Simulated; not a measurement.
# WH3Cl4O: molecular dynamics (part 1 of 2)

- system: WH3Cl4O, multiplicity 2
- method: UKS PBE/def2-SVP

It belongs to a series of runs on one base structure; here: dynamics from the highest image of the converged band. Figures and captions count atoms from 1; the log counts them from 0 in places.

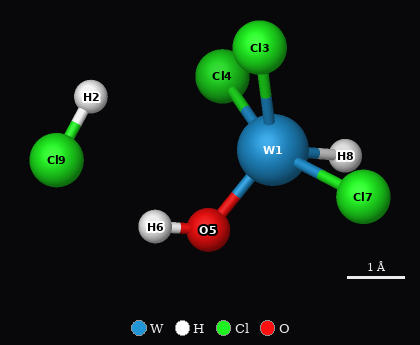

Fig. 1: The input geometry (ball-and-stick view, seen at a tilt; atoms are numbered from 1 in the order of the input). Sticks mark near contacts. Bond lengths as drawn: Cl–H 1.30 Å, Cl–W 2.31 to 2.34 Å, H–O 1.00 Å, H–W 1.69 Å and O–W 1.84 Å.

**The input**
```yaml
crystal:
  periodic: [false, false, false]
  atoms:
    - { symbol: W, position_ang: [-0.076137, -0.305467, -0.387215] }
    - { symbol: H, position_ang: [0.321439, 0.996544, 2.805302] }
    - { symbol: Cl, position_ang: [2.009628, -0.557169, 0.577598] }
    - { symbol: Cl, position_ang: [0.348873, 1.993131, -0.486772] }
    - { symbol: O, position_ang: [-1.67346, -0.26081, 0.516905] }
    - { symbol: H, position_ang: [-1.734562, -0.023173, 1.481343] }
    - { symbol: Cl, position_ang: [0.006473, -2.540218, -1.026461] }
    - { symbol: H, position_ang: [-0.243375, -0.097553, -2.057804] }
    - { symbol: Cl, position_ang: [-0.78598, 0.668417, 3.410804] }
magnetization:
  spin_polarized: true
  initial_magnetization: 1
basis:
  gaussian: { orbitals: def2-SVP }
hamiltonian:
  xc: pbe
md:
  timestep: 0.5
  n_steps: 159
  ensemble: nve
  temperature: 300.0
  initial_velocities: maxwell_boltzmann
  seed: 11163
```

Command:
```bash
dft run input.yaml --threads 4 --pin off --max-ram 5120MiB --backend cpu --events-out ev --progress --plain --runs-dir out
```

**What the program printed**
```
Engine: dft, aarch64-unknown-linux-gnu
Functional definition: PBE
  parameter kappa = 0.804
  parameter beta = 0.06672455060314922
  exchange = pbe_x(kappa = kappa, mu = beta*pi^2/3)
  correlation = pbe_c(beta = beta)
1404 factors; their error is unknown
mean field evaluation 1: about -53972.5005 eV, gradient 3.9e1 eV
mean field evaluation 2: about -53863.0404 eV, gradient 1.5e2 eV
mean field evaluation 4: about -53977.3799 eV, gradient 1.2e1 eV
mean field evaluation 8: about -53978.0881 eV, gradient 2.3e-1 eV
mean field evaluation 16: about -53978.0067 eV, gradient 1.9e-3 eV
mean field evaluation 32: about -53977.6310 eV, gradient 1.5e0 eV
mean field -53978.00674985 eV, -1983.6551604498 hartree, gradient 2.3e-5 eV, S^2 0.754258; 4 other end points of the search recorded, 0 dependent functions left out
the calculation of the forces begins
reference -53978.00681570 eV, -1983.6551628698 hartree; 47, 46 occupied and 86, 87 virtual orbitals, 1404 factors
md step     0: t =     0.00 fs  T =   300.0 K  F+E_penalty+E_count = -53978.00674985 eV  E_kin = 0.271446 eV  conserved = -53977.73530385 eV  (85 SCF iters)
these checks for a lower state are left out or cut short: starts, cluster_reference, orbital_swaps, neighbouring_geometries, increment
1404 factors; their error is unknown
mean field -53978.00489722 eV, -1983.6550923670 hartree, gradient 1.8e-5 eV, S^2 0.754200; 0 other end points of the search recorded, 0 dependent functions left out
the calculation of the forces begins
reference -53978.00496306 eV, -1983.6550947865 hartree; 47, 46 occupied and 86, 87 virtual orbitals, 1404 factors
md step     1: t =     0.50 fs  T =   298.0 K  F+E_penalty+E_count = -53978.00489722 eV  E_kin = 0.269609 eV  conserved = -53977.73528835 eV  (38 SCF iters)
[... from here on the SCF iterations and repeated set-up lines of each step are left out, up to the last step ...]
md step     2: t =     1.00 fs  T =   292.2 K  F+E_penalty+E_count = -53977.99959750 eV  E_kin = 0.264360 eV  conserved = -53977.73523739 eV  (38 SCF iters)
md step     3: t =     1.50 fs  T =   283.5 K  F+E_penalty+E_count = -53977.99166435 eV  E_kin = 0.256502 eV  conserved = -53977.73516192 eV  (38 SCF iters)
md step     4: t =     2.00 fs  T =   273.2 K  F+E_penalty+E_count = -53977.98229030 eV  E_kin = 0.247210 eV  conserved = -53977.73508009 eV  (38 SCF iters)
md step     5: t =     2.50 fs  T =   262.8 K  F+E_penalty+E_count = -53977.97276389 eV  E_kin = 0.237752 eV  conserved = -53977.73501141 eV  (37 SCF iters)
md step     6: t =     3.00 fs  T =   253.3 K  F+E_penalty+E_count = -53977.96416719 eV  E_kin = 0.229197 eV  conserved = -53977.73497055 eV  (37 SCF iters)
md step     7: t =     3.50 fs  T =   245.6 K  F+E_penalty+E_count = -53977.95714945 eV  E_kin = 0.222187 eV  conserved = -53977.73496292 eV  (36 SCF iters)
md step     8: t =     4.00 fs  T =   239.7 K  F+E_penalty+E_count = -53977.95184201 eV  E_kin = 0.216858 eV  conserved = -53977.73498423 eV  (36 SCF iters)
md step     9: t =     4.50 fs  T =   235.3 K  F+E_penalty+E_count = -53977.94792268 eV  E_kin = 0.212899 eV  conserved = -53977.73502375 eV  (36 SCF iters)
md step    10: t =     5.00 fs  T =   231.8 K  F+E_penalty+E_count = -53977.94478450 eV  E_kin = 0.209717 eV  conserved = -53977.73506794 eV  (38 SCF iters)
md step    11: t =     5.50 fs  T =   228.4 K  F+E_penalty+E_count = -53977.94174242 eV  E_kin = 0.206637 eV  conserved = -53977.73510518 eV  (38 SCF iters)
md step    12: t =     6.00 fs  T =   224.4 K  F+E_penalty+E_count = -53977.93821246 eV  E_kin = 0.203084 eV  conserved = -53977.73512863 eV  (37 SCF iters)
md step    13: t =     6.50 fs  T =   219.6 K  F+E_penalty+E_count = -53977.93382234 eV  E_kin = 0.198686 eV  conserved = -53977.73513598 eV  (38 SCF iters)
md step    14: t =     7.00 fs  T =   213.7 K  F+E_penalty+E_count = -53977.92844564 eV  E_kin = 0.193316 eV  conserved = -53977.73512934 eV  (38 SCF iters)
md step    15: t =     7.50 fs  T =   206.7 K  F+E_penalty+E_count = -53977.92216991 eV  E_kin = 0.187057 eV  conserved = -53977.73511329 eV  (37 SCF iters)
md step    16: t =     8.00 fs  T =   199.1 K  F+E_penalty+E_count = -53977.91522709 eV  E_kin = 0.180134 eV  conserved = -53977.73509286 eV  (38 SCF iters)
md step    17: t =     8.50 fs  T =   191.0 K  F+E_penalty+E_count = -53977.90791806 eV  E_kin = 0.172846 eV  conserved = -53977.73507188 eV  (38 SCF iters)
md step    18: t =     9.00 fs  T =   182.9 K  F+E_penalty+E_count = -53977.90055687 eV  E_kin = 0.165505 eV  conserved = -53977.73505153 eV  (38 SCF iters)
md step    19: t =     9.50 fs  T =   175.1 K  F+E_penalty+E_count = -53977.89345080 eV  E_kin = 0.158419 eV  conserved = -53977.73503154 eV  (38 SCF iters)
md step    20: t =    10.00 fs  T =   167.9 K  F+E_penalty+E_count = -53977.88690930 eV  E_kin = 0.151899 eV  conserved = -53977.73501002 eV  (36 SCF iters)
md step    21: t =    10.50 fs  T =   161.7 K  F+E_penalty+E_count = -53977.88126829 eV  E_kin = 0.146282 eV  conserved = -53977.73498631 eV  (37 SCF iters)
md step    22: t =    11.00 fs  T =   156.9 K  F+E_penalty+E_count = -53977.87689891 eV  E_kin = 0.141937 eV  conserved = -53977.73496202 eV  (37 SCF iters)
md step    23: t =    11.50 fs  T =   153.9 K  F+E_penalty+E_count = -53977.87418113 eV  E_kin = 0.139240 eV  conserved = -53977.73494100 eV  (36 SCF iters)
md step    24: t =    12.00 fs  T =   153.1 K  F+E_penalty+E_count = -53977.87343997 eV  E_kin = 0.138511 eV  conserved = -53977.73492888 eV  (37 SCF iters)
md step    25: t =    12.50 fs  T =   154.7 K  F+E_penalty+E_count = -53977.87486136 eV  E_kin = 0.139931 eV  conserved = -53977.73492993 eV  (37 SCF iters)
md step    26: t =    13.00 fs  T =   158.6 K  F+E_penalty+E_count = -53977.87842348 eV  E_kin = 0.143478 eV  conserved = -53977.73494595 eV  (37 SCF iters)
md step    27: t =    13.50 fs  T =   164.6 K  F+E_penalty+E_count = -53977.88386837 eV  E_kin = 0.148893 eV  conserved = -53977.73497569 eV  (38 SCF iters)
md step    28: t =    14.00 fs  T =   172.1 K  F+E_penalty+E_count = -53977.89072138 eV  E_kin = 0.155706 eV  conserved = -53977.73501572 eV  (37 SCF iters)
md step    29: t =    14.50 fs  T =   180.5 K  F+E_penalty+E_count = -53977.89834653 eV  E_kin = 0.163285 eV  conserved = -53977.73506154 eV  (38 SCF iters)
md step    30: t =    15.00 fs  T =   188.9 K  F+E_penalty+E_count = -53977.90602013 eV  E_kin = 0.170912 eV  conserved = -53977.73510819 eV  (38 SCF iters)
md step    31: t =    15.50 fs  T =   196.6 K  F+E_penalty+E_count = -53977.91301172 eV  E_kin = 0.177862 eV  conserved = -53977.73515014 eV  (38 SCF iters)
md step    32: t =    16.00 fs  T =   202.8 K  F+E_penalty+E_count = -53977.91867014 eV  E_kin = 0.183488 eV  conserved = -53977.73518199 eV  (37 SCF iters)
md step    33: t =    16.50 fs  T =   207.0 K  F+E_penalty+E_count = -53977.92250966 eV  E_kin = 0.187311 eV  conserved = -53977.73519871 eV  (38 SCF iters)
md step    34: t =    17.00 fs  T =   209.0 K  F+E_penalty+E_count = -53977.92428702 eV  E_kin = 0.189090 eV  conserved = -53977.73519678 eV  (37 SCF iters)
md step    35: t =    17.50 fs  T =   208.7 K  F+E_penalty+E_count = -53977.92405174 eV  E_kin = 0.188876 eV  conserved = -53977.73517567 eV  (37 SCF iters)
md step    36: t =    18.00 fs  T =   206.7 K  F+E_penalty+E_count = -53977.92215113 eV  E_kin = 0.187013 eV  conserved = -53977.73513831 eV  (38 SCF iters)
md step    37: t =    18.50 fs  T =   203.5 K  F+E_penalty+E_count = -53977.91918192 eV  E_kin = 0.184091 eV  conserved = -53977.73509103 eV  (38 SCF iters)
md step    38: t =    19.00 fs  T =   199.9 K  F+E_penalty+E_count = -53977.91589159 eV  E_kin = 0.180849 eV  conserved = -53977.73504249 eV  (38 SCF iters)
md step    39: t =    19.50 fs  T =   196.8 K  F+E_penalty+E_count = -53977.91304534 eV  E_kin = 0.178044 eV  conserved = -53977.73500159 eV  (38 SCF iters)
md step    40: t =    20.00 fs  T =   194.9 K  F+E_penalty+E_count = -53977.91128427 eV  E_kin = 0.176307 eV  conserved = -53977.73497680 eV  (37 SCF iters)
md step    41: t =    20.50 fs  T =   194.5 K  F+E_penalty+E_count = -53977.91099582 eV  E_kin = 0.176022 eV  conserved = -53977.73497416 eV  (37 SCF iters)
md step    42: t =    21.00 fs  T =   195.9 K  F+E_penalty+E_count = -53977.91221947 eV  E_kin = 0.177223 eV  conserved = -53977.73499610 eV  (37 SCF iters)
md step    43: t =    21.50 fs  T =   198.5 K  F+E_penalty+E_count = -53977.91460583 eV  E_kin = 0.179565 eV  conserved = -53977.73504104 eV  (38 SCF iters)
md step    44: t =    22.00 fs  T =   201.5 K  F+E_penalty+E_count = -53977.91744378 eV  E_kin = 0.182342 eV  conserved = -53977.73510171 eV  (83 SCF iters)
md step    45: t =    22.50 fs  T =   204.0 K  F+E_penalty+E_count = -53977.91977158 eV  E_kin = 0.184605 eV  conserved = -53977.73516627 eV  (38 SCF iters)
md step    46: t =    23.00 fs  T =   204.8 K  F+E_penalty+E_count = -53977.92056436 eV  E_kin = 0.185345 eV  conserved = -53977.73521981 eV  (38 SCF iters)
md step    47: t =    23.50 fs  T =   203.0 K  F+E_penalty+E_count = -53977.91896771 eV  E_kin = 0.183719 eV  conserved = -53977.73524850 eV  (38 SCF iters)
md step    48: t =    24.00 fs  T =   198.1 K  F+E_penalty+E_count = -53977.91451468 eV  E_kin = 0.179271 eV  conserved = -53977.73524399 eV  (38 SCF iters)
md step    49: t =    24.50 fs  T =   190.1 K  F+E_penalty+E_count = -53977.90725748 eV  E_kin = 0.172051 eV  conserved = -53977.73520672 eV  (38 SCF iters)
md step    50: t =    25.00 fs  T =   179.7 K  F+E_penalty+E_count = -53977.89776504 eV  E_kin = 0.162620 eV  conserved = -53977.73514514 eV  (39 SCF iters)
md step    51: t =    25.50 fs  T =   167.9 K  F+E_penalty+E_count = -53977.88698745 eV  E_kin = 0.151913 eV  conserved = -53977.73507424 eV  (39 SCF iters)
md step    52: t =    26.00 fs  T =   155.9 K  F+E_penalty+E_count = -53977.87602713 eV  E_kin = 0.141017 eV  conserved = -53977.73500995 eV  (38 SCF iters)
md step    53: t =    26.50 fs  T =   144.7 K  F+E_penalty+E_count = -53977.86589273 eV  E_kin = 0.130929 eV  conserved = -53977.73496422 eV  (39 SCF iters)
md step    54: t =    27.00 fs  T =   135.2 K  F+E_penalty+E_count = -53977.85730815 eV  E_kin = 0.122366 eV  conserved = -53977.73494254 eV  (41 SCF iters)
md step    55: t =    27.50 fs  T =   127.8 K  F+E_penalty+E_count = -53977.85062220 eV  E_kin = 0.115679 eV  conserved = -53977.73494340 eV  (40 SCF iters)
md step    56: t =    28.00 fs  T =   122.5 K  F+E_penalty+E_count = -53977.84582901 eV  E_kin = 0.110869 eV  conserved = -53977.73495987 eV  (40 SCF iters)
md step    57: t =    28.50 fs  T =   119.0 K  F+E_penalty+E_count = -53977.84267417 eV  E_kin = 0.107692 eV  conserved = -53977.73498263 eV  (40 SCF iters)
md step    58: t =    29.00 fs  T =   116.9 K  F+E_penalty+E_count = -53977.84080081 eV  E_kin = 0.105797 eV  conserved = -53977.73500347 eV  (40 SCF iters)
md step    59: t =    29.50 fs  T =   115.9 K  F+E_penalty+E_count = -53977.83988264 eV  E_kin = 0.104866 eV  conserved = -53977.73501672 eV  (39 SCF iters)
md step    60: t =    30.00 fs  T =   115.7 K  F+E_penalty+E_count = -53977.83970632 eV  E_kin = 0.104684 eV  conserved = -53977.73502261 eV  (40 SCF iters)
md step    61: t =    30.50 fs  T =   116.2 K  F+E_penalty+E_count = -53977.84017315 eV  E_kin = 0.105147 eV  conserved = -53977.73502588 eV  (40 SCF iters)
md step    62: t =    31.00 fs  T =   117.4 K  F+E_penalty+E_count = -53977.84122820 eV  E_kin = 0.106195 eV  conserved = -53977.73503368 eV  (40 SCF iters)
md step    63: t =    31.50 fs  T =   119.0 K  F+E_penalty+E_count = -53977.84275060 eV  E_kin = 0.107699 eV  conserved = -53977.73505208 eV  (40 SCF iters)
md step    64: t =    32.00 fs  T =   120.9 K  F+E_penalty+E_count = -53977.84446226 eV  E_kin = 0.109380 eV  conserved = -53977.73508209 eV  (40 SCF iters)
md step    65: t =    32.50 fs  T =   122.5 K  F+E_penalty+E_count = -53977.84591322 eV  E_kin = 0.110795 eV  conserved = -53977.73511773 eV  (40 SCF iters)
md step    66: t =    33.00 fs  T =   123.1 K  F+E_penalty+E_count = -53977.84657222 eV  E_kin = 0.111424 eV  conserved = -53977.73514807 eV  (40 SCF iters)
md step    67: t =    33.50 fs  T =   122.5 K  F+E_penalty+E_count = -53977.84599842 eV  E_kin = 0.110838 eV  conserved = -53977.73516036 eV  (40 SCF iters)
md step    68: t =    34.00 fs  T =   120.3 K  F+E_penalty+E_count = -53977.84403405 eV  E_kin = 0.108888 eV  conserved = -53977.73514571 eV  (39 SCF iters)
md step    69: t =    34.50 fs  T =   117.0 K  F+E_penalty+E_count = -53977.84093823 eV  E_kin = 0.105835 eV  conserved = -53977.73510325 eV  (39 SCF iters)
md step    70: t =    35.00 fs  T =   113.1 K  F+E_penalty+E_count = -53977.83740170 eV  E_kin = 0.102362 eV  conserved = -53977.73503999 eV  (38 SCF iters)
md step    71: t =    35.50 fs  T =   109.9 K  F+E_penalty+E_count = -53977.83442936 eV  E_kin = 0.099458 eV  conserved = -53977.73497110 eV  (38 SCF iters)
md step    72: t =    36.00 fs  T =   108.5 K  F+E_penalty+E_count = -53977.83310922 eV  E_kin = 0.098195 eV  conserved = -53977.73491419 eV  (37 SCF iters)
md step    73: t =    36.50 fs  T =   109.9 K  F+E_penalty+E_count = -53977.83433502 eV  E_kin = 0.099450 eV  conserved = -53977.73488540 eV  (38 SCF iters)
md step    74: t =    37.00 fs  T =   114.6 K  F+E_penalty+E_count = -53977.83855509 eV  E_kin = 0.103661 eV  conserved = -53977.73489439 eV  (38 SCF iters)
md step    75: t =    37.50 fs  T =   122.3 K  F+E_penalty+E_count = -53977.84562260 eV  E_kin = 0.110681 eV  conserved = -53977.73494128 eV  (38 SCF iters)
md step    76: t =    38.00 fs  T =   132.4 K  F+E_penalty+E_count = -53977.85479485 eV  E_kin = 0.119779 eV  conserved = -53977.73501613 eV  (38 SCF iters)
md step    77: t =    38.50 fs  T =   143.4 K  F+E_penalty+E_count = -53977.86488866 eV  E_kin = 0.129787 eV  conserved = -53977.73510182 eV  (38 SCF iters)
md step    78: t =    39.00 fs  T =   154.0 K  F+E_penalty+E_count = -53977.87454948 eV  E_kin = 0.139371 eV  conserved = -53977.73517835 eV  (38 SCF iters)
md step    79: t =    39.50 fs  T =   162.8 K  F+E_penalty+E_count = -53977.88255817 eV  E_kin = 0.147328 eV  conserved = -53977.73522995 eV  (38 SCF iters)
md step    80: t =    40.00 fs  T =   168.9 K  F+E_penalty+E_count = -53977.88808014 eV  E_kin = 0.152831 eV  conserved = -53977.73524891 eV  (38 SCF iters)
md step    81: t =    40.50 fs  T =   171.9 K  F+E_penalty+E_count = -53977.89078905 eV  E_kin = 0.155552 eV  conserved = -53977.73523710 eV  (38 SCF iters)
md step    82: t =    41.00 fs  T =   172.0 K  F+E_penalty+E_count = -53977.89084214 eV  E_kin = 0.155638 eV  conserved = -53977.73520395 eV  (38 SCF iters)
md step    83: t =    41.50 fs  T =   169.7 K  F+E_penalty+E_count = -53977.88874069 eV  E_kin = 0.153580 eV  conserved = -53977.73516093 eV  (38 SCF iters)
md step    84: t =    42.00 fs  T =   165.8 K  F+E_penalty+E_count = -53977.88514988 eV  E_kin = 0.150032 eV  conserved = -53977.73511802 eV  (37 SCF iters)
md step    85: t =    42.50 fs  T =   161.0 K  F+E_penalty+E_count = -53977.88074534 eV  E_kin = 0.145665 eV  conserved = -53977.73508045 eV  (37 SCF iters)
md step    86: t =    43.00 fs  T =   155.9 K  F+E_penalty+E_count = -53977.87612711 eV  E_kin = 0.141078 eV  conserved = -53977.73504952 eV  (37 SCF iters)
md step    87: t =    43.50 fs  T =   151.2 K  F+E_penalty+E_count = -53977.87179309 eV  E_kin = 0.136768 eV  conserved = -53977.73502503 eV  (87 SCF iters)
md step    88: t =    44.00 fs  T =   147.1 K  F+E_penalty+E_count = -53977.86813864 eV  E_kin = 0.133132 eV  conserved = -53977.73500709 eV  (37 SCF iters)
md step    89: t =    44.50 fs  T =   144.2 K  F+E_penalty+E_count = -53977.86545090 eV  E_kin = 0.130454 eV  conserved = -53977.73499707 eV  (37 SCF iters)
md step    90: t =    45.00 fs  T =   142.4 K  F+E_penalty+E_count = -53977.86388548 eV  E_kin = 0.128888 eV  conserved = -53977.73499752 eV  (37 SCF iters)
md step    91: t =    45.50 fs  T =   141.9 K  F+E_penalty+E_count = -53977.86343250 eV  E_kin = 0.128423 eV  conserved = -53977.73500970 eV  (38 SCF iters)
md step    92: t =    46.00 fs  T =   142.4 K  F+E_penalty+E_count = -53977.86389549 eV  E_kin = 0.128862 eV  conserved = -53977.73503328 eV  (38 SCF iters)
md step    93: t =    46.50 fs  T =   143.5 K  F+E_penalty+E_count = -53977.86489761 eV  E_kin = 0.129832 eV  conserved = -53977.73506567 eV  (37 SCF iters)
md step    94: t =    47.00 fs  T =   144.6 K  F+E_penalty+E_count = -53977.86592401 eV  E_kin = 0.130822 eV  conserved = -53977.73510247 eV  (37 SCF iters)
md step    95: t =    47.50 fs  T =   145.1 K  F+E_penalty+E_count = -53977.86639484 eV  E_kin = 0.131257 eV  conserved = -53977.73513757 eV  (37 SCF iters)
md step    96: t =    48.00 fs  T =   144.3 K  F+E_penalty+E_count = -53977.86575948 eV  E_kin = 0.130594 eV  conserved = -53977.73516547 eV  (38 SCF iters)
md step    97: t =    48.50 fs  T =   141.9 K  F+E_penalty+E_count = -53977.86359057 eV  E_kin = 0.128410 eV  conserved = -53977.73518073 eV  (38 SCF iters)
md step    98: t =    49.00 fs  T =   137.6 K  F+E_penalty+E_count = -53977.85966617 eV  E_kin = 0.124486 eV  conserved = -53977.73517971 eV  (38 SCF iters)
md step    99: t =    49.50 fs  T =   131.4 K  F+E_penalty+E_count = -53977.85402190 eV  E_kin = 0.118860 eV  conserved = -53977.73516221 eV  (38 SCF iters)
md step   100: t =    50.00 fs  T =   123.6 K  F+E_penalty+E_count = -53977.84695773 eV  E_kin = 0.111827 eV  conserved = -53977.73513036 eV  (37 SCF iters)
md step   101: t =    50.50 fs  T =   114.8 K  F+E_penalty+E_count = -53977.83899877 eV  E_kin = 0.103909 eV  conserved = -53977.73508939 eV  (37 SCF iters)
md step   102: t =    51.00 fs  T =   105.8 K  F+E_penalty+E_count = -53977.83081191 eV  E_kin = 0.095766 eV  conserved = -53977.73504570 eV  (37 SCF iters)
md step   103: t =    51.50 fs  T =    97.4 K  F+E_penalty+E_count = -53977.82310194 eV  E_kin = 0.088096 eV  conserved = -53977.73500561 eV  (37 SCF iters)
md step   104: t =    52.00 fs  T =    90.1 K  F+E_penalty+E_count = -53977.81651205 eV  E_kin = 0.081538 eV  conserved = -53977.73497381 eV  (37 SCF iters)
md step   105: t =    52.50 fs  T =    84.7 K  F+E_penalty+E_count = -53977.81155110 eV  E_kin = 0.076598 eV  conserved = -53977.73495294 eV  (37 SCF iters)
md step   106: t =    53.00 fs  T =    81.4 K  F+E_penalty+E_count = -53977.80855313 eV  E_kin = 0.073609 eV  conserved = -53977.73494404 eV  (37 SCF iters)
md step   107: t =    53.50 fs  T =    80.4 K  F+E_penalty+E_count = -53977.80766234 eV  E_kin = 0.072715 eV  conserved = -53977.73494714 eV  (37 SCF iters)
md step   108: t =    54.00 fs  T =    81.6 K  F+E_penalty+E_count = -53977.80883320 eV  E_kin = 0.073872 eV  conserved = -53977.73496156 eV  (37 SCF iters)
md step   109: t =    54.50 fs  T =    84.9 K  F+E_penalty+E_count = -53977.81184049 eV  E_kin = 0.076855 eV  conserved = -53977.73498564 eV  (37 SCF iters)
md step   110: t =    55.00 fs  T =    89.8 K  F+E_penalty+E_count = -53977.81630088 eV  E_kin = 0.081283 eV  conserved = -53977.73501744 eV  (37 SCF iters)
md step   111: t =    55.50 fs  T =    95.8 K  F+E_penalty+E_count = -53977.82170516 eV  E_kin = 0.086651 eV  conserved = -53977.73505376 eV  (37 SCF iters)
md step   112: t =    56.00 fs  T =   102.1 K  F+E_penalty+E_count = -53977.82746418 eV  E_kin = 0.092373 eV  conserved = -53977.73509101 eV  (37 SCF iters)
md step   113: t =    56.50 fs  T =   108.1 K  F+E_penalty+E_count = -53977.83296490 eV  E_kin = 0.097840 eV  conserved = -53977.73512522 eV  (38 SCF iters)
md step   114: t =    57.00 fs  T =   113.3 K  F+E_penalty+E_count = -53977.83763637 eV  E_kin = 0.102485 eV  conserved = -53977.73515186 eV  (37 SCF iters)
md step   115: t =    57.50 fs  T =   117.0 K  F+E_penalty+E_count = -53977.84102572 eV  E_kin = 0.105859 eV  conserved = -53977.73516624 eV  (38 SCF iters)
md step   116: t =    58.00 fs  T =   119.0 K  F+E_penalty+E_count = -53977.84287907 eV  E_kin = 0.107716 eV  conserved = -53977.73516334 eV  (38 SCF iters)
md step   117: t =    58.50 fs  T =   119.4 K  F+E_penalty+E_count = -53977.84321760 eV  E_kin = 0.108077 eV  conserved = -53977.73514084 eV  (38 SCF iters)
md step   118: t =    59.00 fs  T =   118.6 K  F+E_penalty+E_count = -53977.84237920 eV  E_kin = 0.107280 eV  conserved = -53977.73509935 eV  (38 SCF iters)
md step   119: t =    59.50 fs  T =   117.1 K  F+E_penalty+E_count = -53977.84100193 eV  E_kin = 0.105957 eV  conserved = -53977.73504534 eV  (37 SCF iters)
```

Time and hardware: the PBE/def2-SVP dynamics run behind this (9 atoms in its input) took 10 min of wall time on 4 threads of Arm Neoverse V2, with a peak memory of 0.28 GiB. The host was shared with other jobs. The program was a development build.
